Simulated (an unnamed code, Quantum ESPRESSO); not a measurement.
# YTl in the Bh ordering: electron–phonon coupling with Quantum ESPRESSO

What λ does ph.x give for YTl in the Bh ordering, and how does it hang on the broadening? The first relaxation steps of the session are not shown, so no cell shown is the starting entry, unless a step says so.

Program: the unnamed code and Quantum ESPRESSO 7.5. Level of theory: DFT LDA, scalar-relativistic, plane waves, PAW, in the first sound run; inputs show where later runs differ. Results are calculated unless marked as measured.

The structure was built from a prototype and need not be the compound's stable phase.

## (1) The cell after earlier relaxation steps

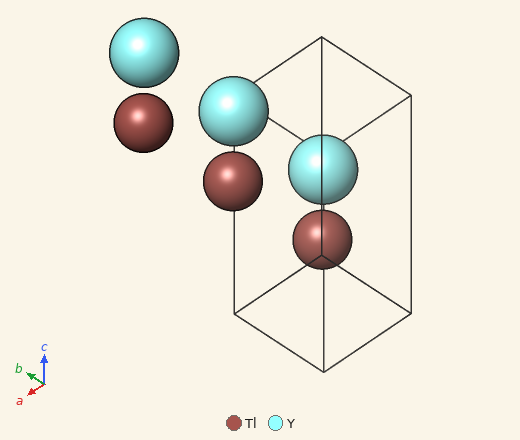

Start, viewed from a free direction; thallium brown, yttrium teal. 1×3×1 cells are drawn.

## (2) Tight relaxation

Residual forces and stress shift phonon frequencies, so the cell is relaxed again, with tight thresholds and the mesh and smearing of this input. Earlier relaxation steps are not shown.

File input.yaml:

```yaml
crystal:
  lattice:
    - [3.5961495127, 0.0, 0.0]
    - [-1.7980747564, 3.1143568338, 0.0]
    - [0.0, 0.0, 4.8062847016]
  atoms:
    - { symbol: Tl, position: [0.3333333333, 0.6666666667, 0.25] }
    - { symbol: "Y", position: [0.6666666667, 0.3333333333, 0.75] }
kpoints:
  mp_grid: { grid: [9, 9, 6] }
hamiltonian:
  xc: lda
scf:
  occupations: { method: methfessel_paxton, width: 0.2 }
output:
  forces: true
  stress: true
  eigenvalues: true
relax:
  adjacent_minimum: "off"
  f_tol: 0.001
  max_steps: 60
  cell: { stress_tol: 0.01 }
```

Started as:

```sh
$ dft run input.yaml --threads 4 --pin off --max-ram 8192MiB --backend cpu --events-out ev --progress --plain --runs-dir out
```

Numbers of over 12 decimals in the logs are rounded to 6 here.

The log of the run:

```text
[the first part of the log is left out]
  E_xc         = -401.489090
  E_vxc        = -342.916415  (∫ρ·V_xc dr)
  E_paw        = -12593.506098  (= ΣΔE_a)
  E_vpaw       = -333.288197  (= ΣTr[D̂ρ^β])
  E_aug_tail   = 0.000034  (compensation charges beyond the density's cutoff)
  E_ewald      = -1997.138860
  E_core_change = 0.188025  (= ΣΔE_core)
  E_smearing   = 0.000333  (= −TS)
  E_closure    = 0.000000  (closes the sum)
  Σ components = -14892.788536   (vs F -14892.788536, Δ=0.00e0)
--- Forces (eV/Å), atoms counted from 1 ---
  atom   1  Tl     0.00000000    -0.00000000     0.00000000
  atom   2  Y     -0.00000000    -0.00000000     0.00000000
  max |Σ_I F_I| component: 2.31e-17 eV/Å
--- Stress (GPa, compression-positive) ---
       -0.003041      -0.000000      -0.000000
       -0.000000      -0.003041       0.000000
       -0.000000       0.000000      -0.009158
  P = ⅓ Tr σ = -0.0051 GPa (-0.051 kbar)
--- Band table (eV; the first three rows and the last of 48) ---
  k-point 0: bands = ["-31.3557", "-11.4677", "-11.1874", "-11.1874", "-0.1683", "-0.0558", "-0.0558", "0.0766", "0.0766", "2.4013", "10.0299", "11.2031", "12.7631", "12.7631", "14.8503", "14.8503"]
  k-point 1: bands = ["-31.3555", "-11.4780", "-11.1874", "-11.1874", "-0.1570", "-0.0602", "-0.0602", "0.0788", "0.0788", "2.6023", "9.0284", "11.7547", "12.8457", "12.8457", "14.7691", "14.7691"]
  k-point 2: bands = ["-31.3550", "-11.4985", "-11.1875", "-11.1875", "-0.1346", "-0.0680", "-0.0680", "0.0819", "0.0819", "3.0949", "7.6761", "12.1971", "13.0481", "13.0481", "14.5642", "14.5642"]
  k-point 47: bands = ["-31.3060", "-11.4970", "-11.4963", "-11.4068", "-0.0970", "-0.0430", "0.0789", "0.0841", "0.1115", "5.8988", "9.5009", "10.4282", "11.3097", "11.8189", "14.1554", "15.8795"]
--- Relaxed structure (3 steps of the walk, 3 accepted, 1 SCFs on fresh bases) ---
  F+E_penalty+E_count = -14892.78853626 eV   max|allowed force component| = 2.776e-17 eV/Å   (the final SCF, on the basis selected at the relaxed cell)
  cell:  # Å, volume = 53.7822 Å³
    - [3.593018, 2.8842344072667067e-11, 0.0]
    - [-1.796509, 3.111645, 0.0]
    - [0.0, 0.0, 4.810492]
  atoms:
    - { symbol: Tl, position: [0.333333, 0.666667, 0.250000] }
    - { symbol: Y, position: [0.666667, 0.333333, 0.750000] }
```

Elapsed: 3.7 s, on 4 threads of Arm Neoverse V2, shared host; peak memory 0.38 GiB; 13 s of CPU time.

Little changed from the start: no atom moved by 0.005 Å and no cell edge by 0.1 %.

This step gave:

```
pressure          : -0.005080 GPa
volume per atom   : 26.89 Å³
metallic on mesh  : yes
gap on the k-mesh : 0 eV
```

The largest force is now zero by symmetry and the largest stress component 0.0092 GPa.

## (3) Ground state with pw.x

ph.x needs a tightly converged ground state on the same k mesh; the cell is that of the step before.

This step: DFT LDA, scalar-relativistic, plane waves, GBRV ultrasoft pseudopotentials (Quantum ESPRESSO 7.5).

File pw.in:

```
 &control
    calculation='scf',
    prefix='x',
    outdir='./tmp',
    pseudo_dir='./pseudo',
    tprnfor=.true.,
    tstress=.true.,
 /
 &system
    ibrav=4,
    celldm(1)=6.78981996,
    celldm(3)=1.33884436,
    nat=2,
    ntyp=2,
    ecutwfc=45.0,
    ecutrho=360.0,
    occupations='smearing',
    smearing='mv',
    degauss=0.01469973,
    nbnd=22,
 /
 &electrons
    conv_thr=1.0d-11,
    mixing_beta=0.5,
 /
ATOMIC_SPECIES
 Tl    204.3800  Tl.upf
 Y      88.9058  Y.upf
ATOMIC_POSITIONS crystal
 Tl     0.333333333   0.666666667   0.250000000
 Y      0.666666667   0.333333333   0.750000000
K_POINTS automatic
 6 6 4 0 0 0
```

Started as:

```sh
$ OMP_NUM_THREADS=1 mpirun -n 4 pw.x -nk 4 -in pw.in > pw.x.log
```

The log of the run:

```text
Program PWSCF v.7.5

     This program is part of the open-source Quantum ESPRESSO suite
     for quantum simulation of materials; please cite
         "P. Giannozzi et al., J. Phys.:Condens. Matter 21 395502 (2009);
         "P. Giannozzi et al., J. Phys.:Condens. Matter 29 465901 (2017);
         "P. Giannozzi et al., J. Chem. Phys. 152 154105 (2020);
     in publications or presentations arising from this work. More details at

     G-vector sticks info
     --------------------
     sticks:   dense  smooth     PW     G-vecs:    dense   smooth      PW
     Sum        1147     583    169                41953    14793    2481

     Using Slab Decomposition

     bravais-lattice index     =            4
     lattice parameter (alat)  =       6.7898  a.u.
     unit-cell volume          =     362.9406 (a.u.)^3
     number of atoms/cell      =            2
     number of atomic types    =            2
     number of electrons       =        24.00
     number of Kohn-Sham states=           22
     kinetic-energy cutoff     =      45.0000  Ry
     charge density cutoff     =     360.0000  Ry
     scf convergence threshold =      1.0E-11
     mixing beta               =       0.5000
     number of iterations used =            8  plain     mixing
     Exchange-correlation=  SLA  PZ   NOGX NOGC
                           (   1   1   0   0   0   0   0)

     celldm(1)=   6.789820  celldm(2)=   0.000000  celldm(3)=   1.338844
     celldm(4)=   0.000000  celldm(5)=   0.000000  celldm(6)=   0.000000

     crystal axes: (cart. coord. in units of alat)
               a(1) = (   1.000000   0.000000   0.000000 )
               a(2) = (  -0.500000   0.866025   0.000000 )
               a(3) = (   0.000000   0.000000   1.338844 )

     reciprocal axes: (cart. coord. in units 2 pi/alat)
               b(1) = (  1.000000  0.577350 -0.000000 )
               b(2) = (  0.000000  1.154701  0.000000 )
               b(3) = (  0.000000 -0.000000  0.746913 )

     PseudoPot. # 1 for Tl read from file:
     ./pseudo/Tl.upf
     Pseudo is Ultrasoft + core correction, Zval = 13.0
     Using radial grid of  899 points,  6 beta functions with:
                l(1) =   0
                l(2) =   0
                l(3) =   1
                l(4) =   1
                l(5) =   2
                l(6) =   2
     Q(r) pseudized with  6 coefficients,  rinner =    1.100   1.100   1.100
                                                       1.100   1.100

     PseudoPot. # 2 for Y  read from file:
     ./pseudo/Y.upf
     Pseudo is Ultrasoft + core correction, Zval = 11.0
     Using radial grid of  885 points,  6 beta functions with:
                l(1) =   0
                l(2) =   0
                l(3) =   1
                l(4) =   1
                l(5) =   2
                l(6) =   2
     Q(r) pseudized with  8 coefficients,  rinner =    1.200   1.200   1.200
                                                       1.200   1.200

     atomic species   valence    mass     pseudopotential
     Tl               13.00   204.38000     Tl( 1.00)
     Y                11.00    88.90580     Y ( 1.00)

     12 Sym. Ops. (no inversion) found ( 6 have fractional translation)

   Cartesian axes

     site n.     atom                  positions (alat units)
         1        Tl     tau(   1) = (  -0.0000000   0.5773503   0.3347111  )
         2        Y      tau(   2) = (   0.5000000   0.2886751   1.0041333  )

     number of k points=    21  Marzari-Vanderbilt smearing, width (Ry)=  0.0147
                       cart. coord. in units 2pi/alat
        k(    1) = (   0.0000000   0.0000000   0.0000000), wk =   0.0138889
        k(    2) = (   0.0000000   0.0000000   0.1867282), wk =   0.0277778
        k(    3) = (   0.0000000   0.0000000  -0.3734564), wk =   0.0138889
        k(    4) = (   0.0000000   0.1924501   0.0000000), wk =   0.0833333
        k(    5) = (   0.0000000   0.1924501   0.1867282), wk =   0.1666667
        k(    6) = (   0.0000000   0.1924501  -0.3734564), wk =   0.0833333
        k(    7) = (   0.0000000   0.3849002   0.0000000), wk =   0.0833333
        k(    8) = (   0.0000000   0.3849002   0.1867282), wk =   0.1666667
        k(    9) = (   0.0000000   0.3849002  -0.3734564), wk =   0.0833333
        k(   10) = (   0.0000000  -0.5773503   0.0000000), wk =   0.0416667
        k(   11) = (   0.0000000  -0.5773503   0.1867282), wk =   0.0833333
        k(   12) = (   0.0000000  -0.5773503  -0.3734564), wk =   0.0416667
        k(   13) = (   0.1666667   0.2886751   0.0000000), wk =   0.0833333
        k(   14) = (   0.1666667   0.2886751   0.1867282), wk =   0.1666667
        k(   15) = (   0.1666667   0.2886751  -0.3734564), wk =   0.0833333
        k(   16) = (   0.1666667   0.4811252   0.0000000), wk =   0.1666667
        k(   17) = (   0.1666667   0.4811252   0.1867282), wk =   0.3333333
        k(   18) = (   0.1666667   0.4811252  -0.3734564), wk =   0.1666667
        k(   19) = (   0.3333333   0.5773503   0.0000000), wk =   0.0277778
        k(   20) = (   0.3333333   0.5773503   0.1867282), wk =   0.0555556
        k(   21) = (   0.3333333   0.5773503  -0.3734564), wk =   0.0277778

     Dense  grid:    41953 G-vectors     FFT dimensions: (  45,  45,  60)

     Smooth grid:    14793 G-vectors     FFT dimensions: (  30,  30,  40)

     Check: negative core charge=   -0.000002

     Initial potential from superposition of free atoms

     starting charge      23.9928, renormalised to      24.0000

     negative rho (up, down):  4.926E-02 0.000E+00
     Starting wfcs are   22 randomized atomic wfcs

     Self-consistent Calculation

     iteration #  1     ecut=    45.00 Ry     beta= 0.50
     Davidson diagonalization with overlap
     ethr =  1.00E-02,  avg # of iterations =  7.2

     Threshold (ethr) on eigenvalues was too large:
     Diagonalizing with lowered threshold

     Davidson diagonalization with overlap
     ethr =  1.57E-04,  avg # of iterations =  5.1

     negative rho (up, down):  4.977E-02 0.000E+00

     total energy              =    -237.72705738 Ry
     estimated scf accuracy    <       0.04124775 Ry

     iteration #  2     ecut=    45.00 Ry     beta= 0.50
     Davidson diagonalization with overlap
     ethr =  1.72E-04,  avg # of iterations =  2.0

     negative rho (up, down):  5.034E-02 0.000E+00

     total energy              =    -237.73307177 Ry
     estimated scf accuracy    <       0.00762884 Ry

     iteration #  3     ecut=    45.00 Ry     beta= 0.50
     Davidson diagonalization with overlap
     ethr =  3.18E-05,  avg # of iterations =  2.3

     negative rho (up, down):  5.087E-02 0.000E+00

     total energy              =    -237.73454012 Ry
     estimated scf accuracy    <       0.00119351 Ry

     iteration #  4     ecut=    45.00 Ry     beta= 0.50
     Davidson diagonalization with overlap
     ethr =  4.97E-06,  avg # of iterations =  3.0

     negative rho (up, down):  5.117E-02 0.000E+00

     total energy              =    -237.73474019 Ry
     estimated scf accuracy    <       0.00007625 Ry

     iteration #  5     ecut=    45.00 Ry     beta= 0.50
     Davidson diagonalization with overlap
     ethr =  3.18E-07,  avg # of iterations =  4.3

     negative rho (up, down):  5.120E-02 0.000E+00

     total energy              =    -237.73475517 Ry
     estimated scf accuracy    <       0.00000377 Ry

     iteration #  6     ecut=    45.00 Ry     beta= 0.50
     Davidson diagonalization with overlap
     ethr =  1.57E-08,  avg # of iterations =  4.6

     negative rho (up, down):  5.118E-02 0.000E+00

     total energy              =    -237.73475702 Ry
     estimated scf accuracy    <       0.00000013 Ry

     iteration #  7     ecut=    45.00 Ry     beta= 0.50
     Davidson diagonalization with overlap
     ethr =  5.55E-10,  avg # of iterations =  4.1

     negative rho (up, down):  5.117E-02 0.000E+00

     total energy              =    -237.73475711 Ry
     estimated scf accuracy    <          8.8E-09 Ry

     iteration #  8     ecut=    45.00 Ry     beta= 0.50
     Davidson diagonalization with overlap
     ethr =  3.66E-11,  avg # of iterations =  3.2

     negative rho (up, down):  5.117E-02 0.000E+00

     total energy              =    -237.73475712 Ry
     estimated scf accuracy    <          5.2E-10 Ry

     iteration #  9     ecut=    45.00 Ry     beta= 0.50
     Davidson diagonalization with overlap
     ethr =  2.16E-12,  avg # of iterations =  3.8

     negative rho (up, down):  5.117E-02 0.000E+00

     total energy              =    -237.73475712 Ry
     estimated scf accuracy    <          3.7E-11 Ry

     iteration # 10     ecut=    45.00 Ry     beta= 0.50
     Davidson diagonalization with overlap
     ethr =  1.55E-13,  avg # of iterations =  3.3

     negative rho (up, down):  5.117E-02 0.000E+00

     End of self-consistent calculation

          k = 0.0000 0.0000 0.0000 (  1825 PWs)   bands (ev):

   -31.0669 -11.1821 -10.8923 -10.8923   0.1474   0.2401   0.2401   0.3879
     0.3879   2.6853  10.3331  11.4973  13.0682  13.0682  15.1504  15.1504
    17.4081  20.0645  20.0645  20.1494  24.0958  24.0959

          k = 0.0000 0.0000 0.1867 (  1861 PWs)   bands (ev):

   -31.0665 -11.2026 -10.8923 -10.8923   0.1695   0.2316   0.2316   0.3916
     0.3916   3.1135   8.6173  12.3104  13.2453  13.2453  14.9752  14.9752
    18.8735  19.8382  19.8382  20.4905  22.1075  23.8240

          k = 0.0000 0.0000-0.3735 (  1844 PWs)   bands (ev):

   -31.0660 -11.2229 -10.8923 -10.8923   0.1914   0.2247   0.2247   0.3941
     0.3941   3.7039   7.3348  12.6277  13.4892  13.4892  14.7261  14.7261
    19.5934  19.5934  20.0845  20.3760  23.0869  23.3012

          k = 0.0000 0.1925 0.0000 (  1853 PWs)   bands (ev):

   -31.0560 -11.1667 -11.0086 -10.9182   0.1696   0.2544   0.3254   0.3457
     0.3706   3.1665  10.8488  11.2006  12.2577  13.5732  15.0400  15.7889
    16.1516  18.7183  18.7734  21.4344  22.7950  23.7582

          k = 0.0000 0.1925 0.1867 (  1854 PWs)   bands (ev):

   -31.0556 -11.1836 -11.0071 -10.9186   0.1762   0.2659   0.3172   0.3356
     0.3808   3.5342   9.0740  12.3029  12.4838  13.7004  14.6967  14.8207
    16.9955  19.3298  19.8289  21.1976  21.9762  23.8664

          k = 0.0000 0.1925-0.3735 (  1852 PWs)   bands (ev):

   -31.0553 -11.2003 -11.0057 -10.9190   0.1799   0.2819   0.3128   0.3252
     0.3871   4.0052   7.9813  12.6270  13.1591  13.6904  14.0409  14.1759
    17.5461  19.8803  20.8442  21.3005  22.6807  22.8036

          k = 0.0000 0.3849 0.0000 (  1862 PWs)   bands (ev):

   -31.0340 -11.2327 -11.1356 -10.9694   0.0864   0.2604   0.3364   0.3877
     0.5028   4.5495  10.3124  10.7974  11.6579  14.7486  14.8259  14.8378
    16.7942  17.2195  18.0735  21.5168  21.6225  23.7278

          k = 0.0000 0.3849 0.1867 (  1851 PWs)   bands (ev):

   -31.0338 -11.2292 -11.1450 -10.9705   0.0970   0.2280   0.3540   0.4046
     0.5004   4.7438   9.6987  11.0909  11.8499  13.7563  14.7251  15.4158
    15.6505  18.4053  19.8354  20.4912  21.8766  23.6517

          k = 0.0000 0.3849-0.3735 (  1848 PWs)   bands (ev):

[...]
16.2056  19.7704  19.9507  20.1815  22.7481  22.8259

          k = 0.0000-0.5774 0.0000 (  1864 PWs)   bands (ev):

[...]
16.6937  17.0831  17.2587  19.7594  22.4931  22.8940

          k = 0.0000-0.5774 0.1867 (  1862 PWs)   bands (ev):

[...]
16.6798  17.6820  18.3434  20.5333  21.1946  22.8740

          k = 0.0000-0.5774-0.3735 (  1844 PWs)   bands (ev):

[...]
16.7018  18.5129  19.7521  19.8430  21.2307  21.9170

          k = 0.1667 0.2887 0.0000 (  1843 PWs)   bands (ev):

[...]
16.5732  16.9813  18.9246  21.6829  23.2360  24.4605

          k = 0.1667 0.2887 0.1867 (  1838 PWs)   bands (ev):

[...]
16.0849  17.4377  20.6965  21.6992  22.3546  23.1875

          k = 0.1667 0.2887-0.3735 (  1858 PWs)   bands (ev):

[...]
16.8228  18.6523  20.5580  21.7204  21.9326  23.8118

          k = 0.1667 0.4811 0.0000 (  1855 PWs)   bands (ev):

[...]
17.2586  18.2172  18.3060  21.6072  21.6169  23.0928

          k = 0.1667 0.4811 0.1867 (  1848 PWs)   bands (ev):

[...]
16.3783  17.4547  18.9585  20.4956  22.2108  23.4722

          k = 0.1667 0.4811-0.3735 (  1842 PWs)   bands (ev):

   -31.0227 -11.2767 -11.1324 -11.0561   0.1802   0.1820   0.3315   0.4200
     0.5296   5.7022  10.1118  10.2311  11.9335  12.3327  14.2386  16.1725
    16.7644  17.9081  18.3307  20.3187  22.3471  22.8437

          k = 0.3333 0.5774 0.0000 (  1863 PWs)   bands (ev):

   -31.0175 -11.2127 -11.1970 -11.1119   0.1921   0.3101   0.3306   0.3758
     0.4180   6.4413   9.9223  10.3416  11.1030  13.0556  14.0387  14.2452
    16.2243  20.3882  20.7223  20.7246  20.9170  21.6907

          k = 0.3333 0.5774 0.1867 (  1851 PWs)   bands (ev):

   -31.0173 -11.2072 -11.1989 -11.1165   0.2297   0.2521   0.3620   0.3779
     0.4242   6.3073  10.0636  10.5569  10.8965  12.3800  14.9057  15.7148
    15.8587  17.6539  18.9933  19.9853  22.6421  23.5358

          k = 0.3333 0.5774-0.3735 (  1848 PWs)   bands (ev):

   -31.0172 -11.2016 -11.2009 -11.1212   0.2138   0.2679   0.3742   0.3799
     0.4304   6.1804   9.7878  10.7385  11.5880  12.1195  14.4490  16.1748
    17.0590  17.0837  17.6752  19.1057  23.7943  25.5282

     the Fermi energy is    11.6609 ev

!    total energy              =    -237.73475712 Ry
     estimated scf accuracy    <          1.5E-12 Ry
     smearing contrib. (-TS)   =      -0.00099294 Ry
     internal energy E=F+TS    =    -237.73376418 Ry

     The total energy is F=E-TS. E is the sum of the following terms:
     one-electron contribution =     -34.09316840 Ry
     hartree contribution      =      32.43412117 Ry
     xc contribution           =     -89.28771802 Ry
     ewald contribution        =    -146.78699892 Ry

     convergence has been achieved in  10 iterations

     negative rho (up, down):  5.117E-02 0.000E+00

     Forces acting on atoms (cartesian axes, Ry/au):

     atom    1 type  1   force =    -0.00000000   -0.00000000    0.00000000
     atom    2 type  2   force =     0.00000000    0.00000000    0.00000000

     Total force =     0.000000     Total SCF correction =     0.000000

     Computing stress (Cartesian axis) and pressure

     negative rho (up, down):  5.117E-02 0.000E+00
          total   stress  (Ry/bohr**3)                   (kbar)     P=       -1.05
  -0.00002109   0.00000000  -0.00000000           -3.10        0.00       -0.00
   0.00000000  -0.00002109  -0.00000000            0.00       -3.10       -0.00
  -0.00000000   0.00000000   0.00002082           -0.00        0.00        3.06

     Writing all to output data dir ./tmp/x.save/ :
     XML data file, charge density, pseudopotentials, collected wavefunctions

   JOB DONE.
```

This step gave:

| Quantity | Value |
| --- | --- |
| pressure | -0.1047 GPa |

With these potentials, mesh and smearing the cell is at -0.10 GPa.

(Part 1 of 4 ends here.)

[Logs are printed without paths, hosts, clocks, repeated set-up lines and the standing remarks that a program may print on its own settings, such as how far it seeks lower states.]

[Hosts, paths, dates, database ids (printed as entryN), source tags and the programs' standing remarks are cut or masked in the printed files.]
